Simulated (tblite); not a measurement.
## Geometry relaxation, with input and output: GePH₃Br (charge −1) (part 1 of 3)

- system: GePH₃Br, charge −1, multiplicity 3, SMILES [PH2][GeH-][Br]
- method: IPEA1-xTB, U-SCC (tblite 0.8.0)

The geometry comes from this level: GFN2-xTB.

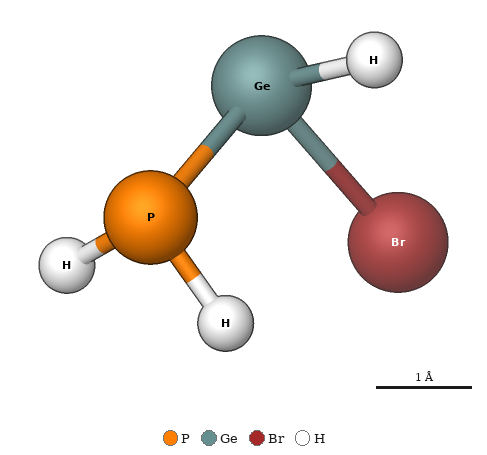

**Figure 1.** The starting structure (ball-and-stick view, seen at a tilt). Sticks mark near contacts. Bond lengths as drawn: Br–Ge 2.46 Å, Ge–H 1.69 Å, Ge–P 2.42 Å and H–P 1.37 to 1.38 Å.

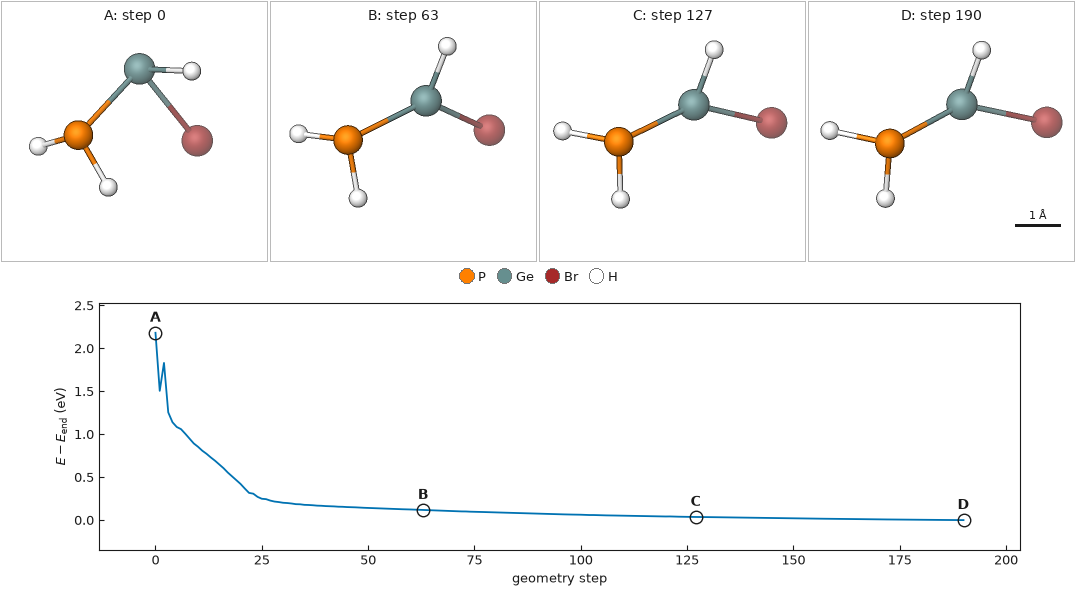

**Figure 2.** Frames of the relaxation (ball-and-stick view, seen at a tilt) above the curves, on which the letters mark them (steps are counted from 0).

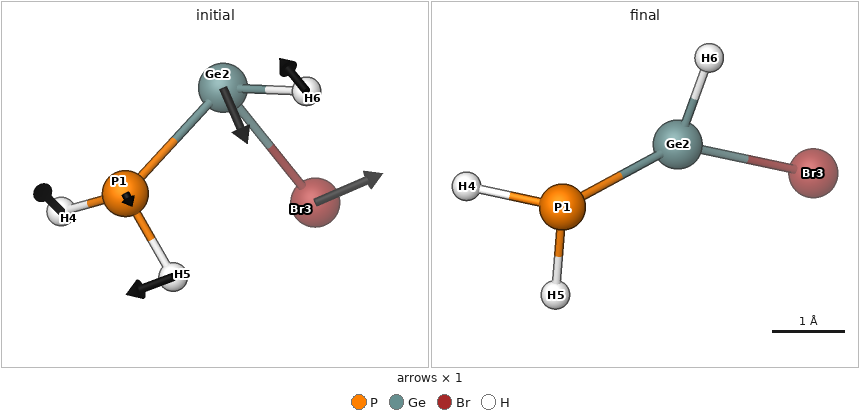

**Figure 3.** Before (left) and after (right) the relaxation, at one scale (ball-and-stick view, seen at a tilt). The black arrows give the displacements, at true length. The largest move after the best rigid fit is that of Br3, 1.05 Å. By element the largest moves are Br 1.05 Å, H 0.97 Å, Ge 0.87 Å, P 0.22 Å. Among the contacts that change: Ge2–H6 1.693 → 1.498 Å, P1–Ge2 2.420 → 2.276 Å, Ge2–Br3 2.456 → 2.474 Å, P1–H4 1.380 → 1.391 Å. Among the angles that change: P1–Ge2–Br3 101.5° → 148.0°, Ge2–P1–H4 93.9° → 120.5°, P1–Ge2–H6 88.3° → 102.5°. The energy falls by 2.181 eV in 190 geometry steps. Largest force component: 4.5 eV/Å at the start, 0.042 eV/Å at the end. (Atoms are counted from 1 in the order of the input.)

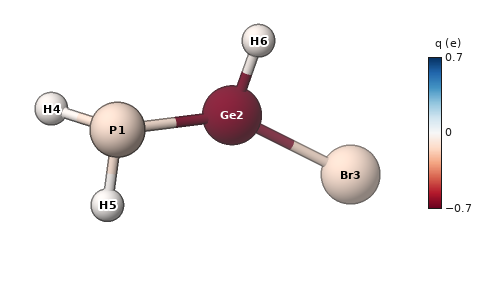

**Figure 4.** Mulliken charges, as the colour of each atom (ball-and-stick view, seen at a tilt; atoms are numbered from 1 in the order of the input). By element: P −0.11, Ge −0.66, Br −0.14 and H −0.04 to −0.02 e.

The input that produced these results follows, with the program's output.

Input file (script.py)
```python
"""IPEA1-xTB geometry optimisation with ASE"""
import json
import numpy as np
from ase import Atoms
from ase.units import Bohr
from tblite.ase import TBLite
from ase.units import kJ, mol as mol_
from ase.units import Debye
from ase.optimize import MDMin

atoms = Atoms(["P", "Ge", "Br", "H", "H", "H"], positions=Bohr * np.array([
    [-1.298166, 1.181665, -1.998064],
    [2.304238, -1.097647, -0.340774],
    [0.794252, -2.254519, 3.893573],
    [-2.639569, -0.983735, -2.555307],
    [-2.590229, 1.471549, 0.226427],
    [3.429475, 1.682669, 0.774164],
]))
start = atoms.get_positions()

atoms.calc = TBLite(
    method="IPEA1-xTB",
    charge=-1,
    multiplicity=3,
    spin_polarization=1.0,
    verbosity=0,
)
opt = MDMin(atoms, trajectory="opt.traj", logfile="-")
done = opt.run(fmax=0.05, steps=200)
print("converged:", done, "after", opt.nsteps, "steps")
print(f"Potential energy: {atoms.get_potential_energy() / (kJ / mol_):.6f} kJ/mol")
print(f"Dipole: {np.linalg.norm(atoms.get_dipole_moment()) / Debye:.4f} D")
for a, q in zip(atoms, atoms.get_charges()):
    print(f"{a.symbol}{a.index + 1} {q:+.4f}")
print("Final positions (angstrom):")
for a in atoms:
    print(f"{a.symbol:<2} {a.x:12.6f} {a.y:12.6f} {a.z:12.6f}")
print(f"largest displacement {np.linalg.norm(atoms.positions - start, axis=1).max():.4f} angstrom")
json.dump(dict(energy=atoms.get_potential_energy(), forces=atoms.get_forces().tolist(), dipole=atoms.get_dipole_moment().tolist(), charges=atoms.get_charges().tolist(),
               symbols=atoms.get_chemical_symbols(), start=start.tolist(), final=atoms.positions.tolist(), success=bool(done)), open("results.json", "w"))
```

Run as:
```bash
python script.py
```

Log
```
Step     Time          Energy          fmax
MDMin:    0 17:43:18     -285.813990        4.653174
MDMin:    1 17:43:18     -286.490383        2.954693
MDMin:    2 17:43:18     -286.164632        6.605577
MDMin:    3 17:43:18     -286.740630        2.043360
MDMin:    4 17:43:18     -286.855942        0.669969
MDMin:    5 17:43:18     -286.910967        1.401759
MDMin:    6 17:43:18     -286.935938        1.439771
MDMin:    7 17:43:18     -286.989392        0.544457
MDMin:    8 17:43:18     -287.045903        0.637999
MDMin:    9 17:43:18     -287.102399        1.212129
MDMin:   10 17:43:18     -287.141279        1.427013
MDMin:   11 17:43:18     -287.186836        0.872043
MDMin:   12 17:43:18     -287.223034        0.782972
MDMin:   13 17:43:18     -287.265037        1.184003
MDMin:   14 17:43:18     -287.303785        1.378686
MDMin:   15 17:43:18     -287.347199        1.153076
MDMin:   16 17:43:18     -287.390490        0.834908
MDMin:   17 17:43:18     -287.441385        1.076088
MDMin:   18 17:43:18     -287.486273        1.432186
MDMin:   19 17:43:18     -287.529727        1.269654
MDMin:   20 17:43:18     -287.573995        0.721450
MDMin:   21 17:43:18     -287.627606        0.699031
MDMin:   22 17:43:18     -287.678504        0.975489
MDMin:   23 17:43:18     -287.687596        1.118398
MDMin:   24 17:43:18     -287.724635        0.411132
MDMin:   25 17:43:18     -287.746770        0.494081
MDMin:   26 17:43:18     -287.751200        0.708567
MDMin:   27 17:43:18     -287.768119        0.230638
MDMin:   28 17:43:18     -287.779420        0.271822
MDMin:   29 17:43:18     -287.785214        0.493622
MDMin:   30 17:43:18     -287.793396        0.269273
MDMin:   31 17:43:18     -287.796478        0.148661
MDMin:   32 17:43:18     -287.801986        0.129204
MDMin:   33 17:43:18     -287.809571        0.174451
MDMin:   34 17:43:18     -287.811009        0.476968
MDMin:   35 17:43:18     -287.817523        0.183598
MDMin:   36 17:43:18     -287.819156        0.121436
MDMin:   37 17:43:18     -287.822239        0.121162
MDMin:   38 17:43:18     -287.826751        0.136111
MDMin:   39 17:43:18     -287.828406        0.353718
MDMin:   40 17:43:18     -287.831972        0.179607
MDMin:   41 17:43:18     -287.833401        0.118965
MDMin:   42 17:43:18     -287.835729        0.119297
MDMin:   43 17:43:18     -287.839169        0.129675
MDMin:   44 17:43:18     -287.840242        0.317279
MDMin:   45 17:43:18     -287.843366        0.151936
MDMin:   46 17:43:18     -287.844436        0.118336
MDMin:   47 17:43:18     -287.846495        0.118600
MDMin:   48 17:43:18     -287.849723        0.117090
MDMin:   49 17:43:18     -287.851728        0.263209
MDMin:   50 17:43:18     -287.853683        0.193259
MDMin:   51 17:43:18     -287.855333        0.117538
MDMin:   52 17:43:18     -287.857364        0.117920
MDMin:   53 17:43:18     -287.860203        0.134214
MDMin:   54 17:43:18     -287.860747        0.298816
MDMin:   55 17:43:18     -287.863680        0.115488
MDMin:   56 17:43:18     -287.864692        0.116916
MDMin:   57 17:43:18     -287.866637        0.115109
MDMin:   58 17:43:18     -287.868736        0.188430
MDMin:   59 17:43:18     -287.869660        0.216667
MDMin:   60 17:43:18     -287.871560        0.114925
MDMin:   61 17:43:18     -287.873484        0.114621
MDMin:   62 17:43:18     -287.876455        0.112825
MDMin:   63 17:43:18     -287.878074        0.288945
MDMin:   64 17:43:18     -287.880109        0.187522
MDMin:   65 17:43:18     -287.881462        0.111892
MDMin:   66 17:43:18     -287.883292        0.111420
MDMin:   67 17:43:18     -287.885899        0.137768
MDMin:   68 17:43:18     -287.886513        0.325918
MDMin:   69 17:43:18     -287.889108        0.119850
MDMin:   70 17:43:18     -287.889949        0.108644
MDMin:   71 17:43:18     -287.891674        0.107275
MDMin:   72 17:43:18     -287.894153        0.111396
MDMin:   73 17:43:18     -287.894660        0.247665
MDMin:   74 17:43:18     -287.897227        0.105616
MDMin:   75 17:43:18     -287.898125        0.103811
MDMin:   76 17:43:18     -287.899729        0.106587
MDMin:   77 17:43:19     -287.901021        0.194994
MDMin:   78 17:43:19     -287.902259        0.185064
MDMin:   79 17:43:19     -287.903329        0.101128
MDMin:   80 17:43:19     -287.904802        0.100634
MDMin:   81 17:43:19     -287.907137        0.106929
MDMin:   82 17:43:19     -287.908438        0.316156
MDMin:   83 17:43:19     -287.909909        0.220851
MDMin:   84 17:43:19     -287.911144        0.096118
MDMin:   85 17:43:19     -287.912586        0.095370
MDMin:   86 17:43:19     -287.914806        0.107363
MDMin:   87 17:43:19     -287.915766        0.326933
MDMin:   88 17:43:19     -287.917422        0.197511
MDMin:   89 17:43:19     -287.918425        0.090839
MDMin:   90 17:43:19     -287.919744        0.090017
MDMin:   91 17:43:19     -287.921823        0.090567
MDMin:   92 17:43:19     -287.923226        0.275589
MDMin:   93 17:43:19     -287.924174        0.231983
MDMin:   94 17:43:19     -287.925472        0.085267
MDMin:   95 17:43:19     -287.926711        0.084508
MDMin:   96 17:43:19     -287.928563        0.104336
MDMin:   97 17:43:19     -287.929072        0.302027
MDMin:   98 17:43:19     -287.930780        0.147108
MDMin:   99 17:43:19     -287.931424        0.080385
MDMin:  100 17:43:19     -287.932531        0.079524
MDMin:  101 17:43:19     -287.934317        0.077778
MDMin:  102 17:43:19     -287.936131        0.159507
MDMin:  103 17:43:19     -287.936117        0.243312
MDMin:  104 17:43:19     -287.937920        0.076801
MDMin:  105 17:43:19     -287.939034        0.082016
MDMin:  106 17:43:19     -287.940355        0.117373
MDMin:  107 17:43:19     -287.940676        0.197434
MDMin:  108 17:43:19     -287.941935        0.078565
MDMin:  109 17:43:19     -287.942860        0.075307
MDMin:  110 17:43:19     -287.944146        0.106220
MDMin:  111 17:43:19     -287.944332        0.242724
MDMin:  112 17:43:19     -287.945717        0.083518
MDMin:  113 17:43:19     -287.946190        0.075186
MDMin:  114 17:43:19     -287.947083        0.078266
MDMin:  115 17:43:19     -287.947912        0.173871
MDMin:  116 17:43:19     -287.948423        0.173483
MDMin:  117 17:43:19     -287.949217        0.075604
MDMin:  118 17:43:19     -287.950089        0.074904
MDMin:  119 17:43:19     -287.951509        0.076376
MDMin:  120 17:43:19     -287.953153        0.134112
MDMin:  121 17:43:19     -287.952619        0.287758
MDMin:  122 17:43:19     -287.954662        0.075309
MDMin:  123 17:43:19     -287.955549        0.072507
MDMin:  124 17:43:19     -287.956739        0.096287
MDMin:  125 17:43:19     -287.956780        0.236789
MDMin:  126 17:43:19     -287.958112        0.076477
MDMin:  127 17:43:19     -287.958512        0.072254
MDMin:  128 17:43:19     -287.959281        0.075313
MDMin:  129 17:43:19     -287.959973        0.161634
MDMin:  130 17:43:19     -287.960425        0.157552
MDMin:  131 17:43:19     -287.961093        0.072559
MDMin:  132 17:43:19     -287.961835        0.071881
MDMin:  133 17:43:19     -287.963049        0.073158
MDMin:  134 17:43:19     -287.964543        0.082013
MDMin:  135 17:43:19     -287.964090        0.216434
MDMin:  136 17:43:19     -287.965984        0.070962
MDMin:  137 17:43:19     -287.966573        0.070706
MDMin:  138 17:43:19     -287.967523        0.070303
MDMin:  139 17:43:19     -287.967907        0.181854
MDMin:  140 17:43:19     -287.968765        0.107298
MDMin:  141 17:43:19     -287.969150        0.069864
MDMin:  142 17:43:19     -287.969806        0.069264
MDMin:  143 17:43:19     -287.970880        0.069881
MDMin:  144 17:43:19     -287.972025        0.103708
MDMin:  145 17:43:19     -287.971868        0.189910
MDMin:  146 17:43:19     -287.973133        0.068765
MDMin:  147 17:43:19     -287.973805        0.067023
MDMin:  148 17:43:19     -287.974671        0.090696
MDMin:  149 17:43:19     -287.974838        0.183946
MDMin:  150 17:43:19     -287.975714        0.066530
MDMin:  151 17:43:19     -287.976174        0.067246
MDMin:  152 17:43:19     -287.976854        0.081944
MDMin:  153 17:43:19     -287.977145        0.158905
MDMin:  154 17:43:19     -287.977812        0.064873
MDMin:  155 17:43:19     -287.978146        0.066339
MDMin:  156 17:43:19     -287.978701        0.064433
MDMin:  157 17:43:19     -287.979175        0.124068
MDMin:  158 17:43:19     -287.979596        0.111968
MDMin:  159 17:43:19     -287.980009        0.064704
MDMin:  160 17:43:19     -287.980558        0.064084
MDMin:  161 17:43:19     -287.981416        0.064449
MDMin:  162 17:43:19     -287.981763        0.139358
MDMin:  163 17:43:19     -287.982465        0.095101
MDMin:  164 17:43:19     -287.982830        0.062909
MDMin:  165 17:43:19     -287.983346        0.062145
MDMin:  166 17:43:19     -287.984188        0.062936
MDMin:  167 17:43:19     -287.984987        0.127455
MDMin:  168 17:43:19     -287.984997        0.178101
MDMin:  169 17:43:19     -287.985847        0.060838
MDMin:  170 17:43:19     -287.986346        0.059634
MDMin:  171 17:43:19     -287.987135        0.062179
MDMin:  172 17:43:19     -287.987715        0.141273
MDMin:  173 17:43:19     -287.988073        0.119951
MDMin:  174 17:43:19     -287.988548        0.058845
MDMin:  175 17:43:19     -287.989016        0.057009
MDMin:  176 17:43:19     -287.989738        0.063833
MDMin:  177 17:43:19     -287.990149        0.157864
MDMin:  178 17:43:19     -287.990643        0.085805
MDMin:  179 17:43:19     -287.990952        0.056905
MDMin:  180 17:43:19     -287.991380        0.054494
MDMin:  181 17:43:19     -287.992025        0.067334
MDMin:  182 17:43:19     -287.992322        0.156677
MDMin:  183 17:43:19     -287.992854        0.076711
MDMin:  184 17:43:19     -287.993061        0.054557
MDMin:  185 17:43:19     -287.993451        0.052143
MDMin:  186 17:43:19     -287.994040        0.065074
MDMin:  187 17:43:19     -287.994338        0.144041
MDMin:  188 17:43:19     -287.994807        0.076822
MDMin:  189 17:43:19     -287.994996        0.052238
MDMin:  190 17:43:19     -287.995353        0.049726
converged: True after 190 steps
Potential energy: -27787.327523 kJ/mol
Dipole: 5.7641 D
P1 -0.1060
Ge2 -0.6634
Br3 -0.1398
H4 -0.0312
H5 -0.0171
H6 -0.0425
Final positions (angstrom):
P     -0.760209     0.743462    -0.920198
Ge     0.692315    -0.326857     0.467905
Br     1.186130    -1.175439     2.739182
H     -1.225555     0.119715    -2.073114
H     -1.913974     0.449906    -0.221814
H      2.021294     0.189204     0.008049
largest displacement 1.0235 angstrom
```

Trajectory as extended XYZ (Å, eV, eV/Å), 72 of the 191 frames kept, from step=0 to step=190
```
6
Properties=species:S:1:pos:R:3:forces:R:3 step=0 energy=-285.81399
P    -0.6870    0.6253   -1.0573    2.2811  -1.4365  -0.7014
Ge    1.2193   -0.5808   -0.1803   -1.1190   4.5156   0.0937
Br    0.4203   -1.1930    2.0604    0.1722  -0.5224   1.0335
H    -1.3968   -0.5206   -1.3522   -0.1747   0.2166  -0.2974
H    -1.3707    0.7787    0.1198   -0.6456  -0.0200   0.9794
H     1.8148    0.8904    0.4097   -0.5141  -2.7534  -1.1078
6
Properties=species:S:1:pos:R:3:forces:R:3 step=3 energy=-286.74063
P    -0.6384    0.5776   -1.0845    0.6100   0.1631   0.5973
Ge    1.1420   -0.4341   -0.1902    0.0770   1.9426   0.6292
Br    0.4289   -1.2360    2.1480    0.1305  -0.2545   0.4106
H    -1.4008   -0.5038   -1.3870   -0.3021  -0.3207  -0.4311
H    -1.4113    0.7675    0.1390   -0.2299  -0.0970  -0.3142
H     1.8796    0.8287    0.3746   -0.2854  -1.4335  -0.8918
6
Properties=species:S:1:pos:R:3:forces:R:3 step=5 energy=-286.91097
P    -0.6333    0.5795   -1.0550   -0.2780   0.3899  -0.1522
Ge    1.1304   -0.3520   -0.1531   -0.5634  -0.9881   0.0424
Br    0.4409   -1.2587    2.1879    0.1265  -0.1927   0.3695
H    -1.4014   -0.5008   -1.4182    0.0383  -0.0031  -0.2897
H    -1.4366    0.7578    0.1138   -0.4028  -0.0974  -0.0408
H     1.9002    0.7742    0.3245    1.0794   0.8915   0.0708
6
Properties=species:S:1:pos:R:3:forces:R:3 step=8 energy=-287.04590
P    -0.6442    0.5976   -1.0553   -0.2131   0.1757  -0.0455
Ge    1.0992   -0.3492   -0.1107   -0.2744  -0.1731   0.4406
Br    0.4596   -1.2821    2.2260    0.1648  -0.1626   0.2336
H    -1.3950   -0.4914   -1.4519    0.0760   0.1136  -0.2412
H    -1.4820    0.7462    0.1016   -0.3164  -0.1068  -0.1296
H     1.9625    0.7789    0.2904    0.5630   0.1532  -0.2580
```

Timing: the tblite run behind this (6 atoms in its input) took 1.6 s of wall time on one thread of Arm Neoverse V2. The host was shared with other jobs.
